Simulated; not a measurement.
# C4H16CrF2N4 (charge +1, quartet): what the fields show

The calculation's input:

```
crystal:
  periodic: [false, false, false]
  atoms:
    - {symbol: Cr, position_ang: [0.000086, -0.000159, 0.000828]}
    - {symbol: F, position_ang: [0.006840, -0.000879, 1.839548]}
    - {symbol: F, position_ang: [-0.006879, 0.000589, -1.838063]}
    - {symbol: N, position_ang: [2.096179, 0.123128, 0.064039]}
    - {symbol: C, position_ang: [2.478885, 1.499470, -0.336770]}
    - {symbol: C, position_ang: [1.510672, 2.474896, 0.320545]}
    - {symbol: N, position_ang: [0.130666, 2.095274, -0.070533]}
    - {symbol: H, position_ang: [2.324815, -0.050714, 1.056238]}
    - {symbol: H, position_ang: [2.595266, -0.572625, -0.507386]}
    - {symbol: H, position_ang: [3.528084, 1.742877, -0.066607]}
    - {symbol: H, position_ang: [2.388676, 1.555961, -1.441254]}
    - {symbol: H, position_ang: [1.573086, 2.390732, 1.425190]}
    - {symbol: H, position_ang: [1.756479, 3.521664, 0.043243]}
    - {symbol: H, position_ang: [-0.048219, 2.320810, -1.062532]}
    - {symbol: H, position_ang: [-0.559975, 2.598734, 0.503250]}
    - {symbol: N, position_ang: [-2.095533, -0.123003, 0.078834]}
    - {symbol: C, position_ang: [-2.481396, -1.499576, -0.318241]}
    - {symbol: C, position_ang: [-1.508132, -2.474715, 0.332003]}
    - {symbol: N, position_ang: [-0.131219, -2.095508, -0.070266]}
    - {symbol: H, position_ang: [-2.317750, 0.051797, 1.072294]}
    - {symbol: H, position_ang: [-2.597926, 0.572330, -0.490179]}
    - {symbol: H, position_ang: [-3.528470, -1.742765, -0.039777]}
    - {symbol: H, position_ang: [-2.399859, -1.556679, -1.423368]}
    - {symbol: H, position_ang: [-1.561675, -2.389687, 1.437042]}
    - {symbol: H, position_ang: [-1.756275, -3.521644, 0.057392]}
    - {symbol: H, position_ang: [0.039713, -2.321330, -1.063596]}
    - {symbol: H, position_ang: [0.563871, -2.598985, 0.498108]}
basis:
  gaussian: {orbitals: def2-TZVP, initial_orbitals: start.molden}
total_charge: 1
magnetization: {spin_polarized: true, initial_magnetization: 3}
hamiltonian: {xc: pbe0, dispersion: d4}
scf: {omitted_lower_state_checks: [starts]}
output: {orbitals: {seedname: orbitals}}
```

Run with:

```sh
dft run in.yaml --threads 8 --pin off --events-out ev --progress --plain --max-ram 19148MiB
```

Geometry: PBE-D4/def2-SVP.

The calculation used an electronic-structure code, UKS PBE0-D4/def2-TZVP.

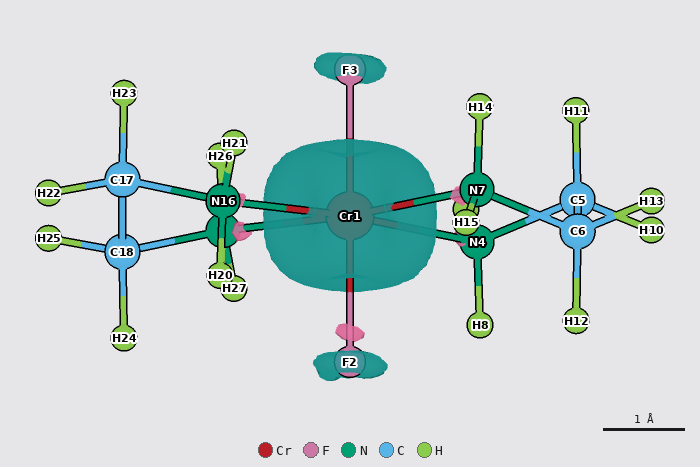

Figure 1. Isosurfaces of the spin density (α minus β) at +0.1 (teal) and −0.1 e/Å³ (pink), seen from one side.

Question: Which atoms carry the spin?

Answer: The unpaired spin (3 electrons) lies mostly on Cr1 (about 2.8), F2 (about 0.1) and F3 (about 0.1), in electrons by Hirshfeld's partition.

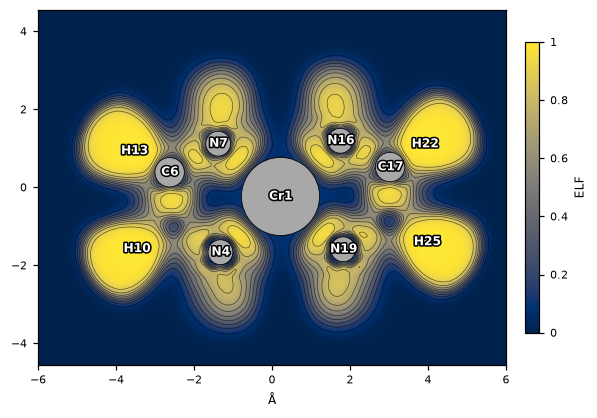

Figure 2. Electron localisation function on the plane of atoms N4, Cr1 and N19. Grey discs cover the atomic cores.

Question: What does the map show?

Answer: The plane passes through Cr, N, C and H nuclei.
C–N (1.48 Å): the ELF peaks at about 0.95 between the atoms; a covalent bond.
Cr–N (2.10 Å): the ELF peaks at about 0.95 in the valence shell of N, 0.7 Å from its nucleus, and is about 0.30 at the midpoint.
C–H (1.11 Å): the ELF climbs to about 1 towards the hydrogen, as it does in any bond to H: a covalent bond by its length.

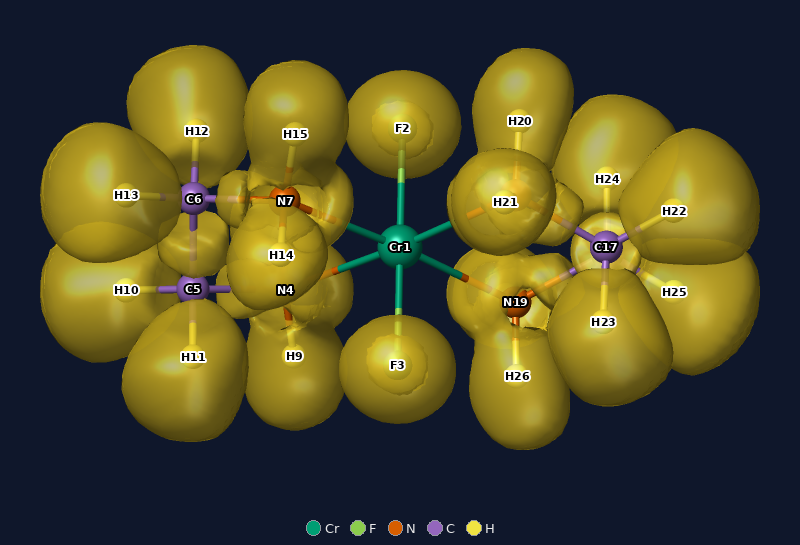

Figure 3. Isosurface of the electron localisation function at 0.75 (yellow), seen at an oblique angle. Only the valence region is drawn (cores and ρ < 0.01 e/Å³ removed).

Question: Identify the bonds, lone pairs and shells in this picture.

Answer: At this value the surface marks out two regions between bonded C–C atoms (shared pairs), eight regions around hydrogen nuclei, two regions wrapped around F (the valence shell of each) and four joined regions spread over several atoms (H, N), in which their bonds and any lone pairs are merged. Profiles from the grid: C–C (1.52 Å): the ELF peaks at about 0.95 between the atoms; a shared electron pair.

The PBE0-D4/def2-TZVP single point behind this (27 atoms in its input) took 37 s on 8 threads of Arm Neoverse V2. The host was shared, and the program was a development build.
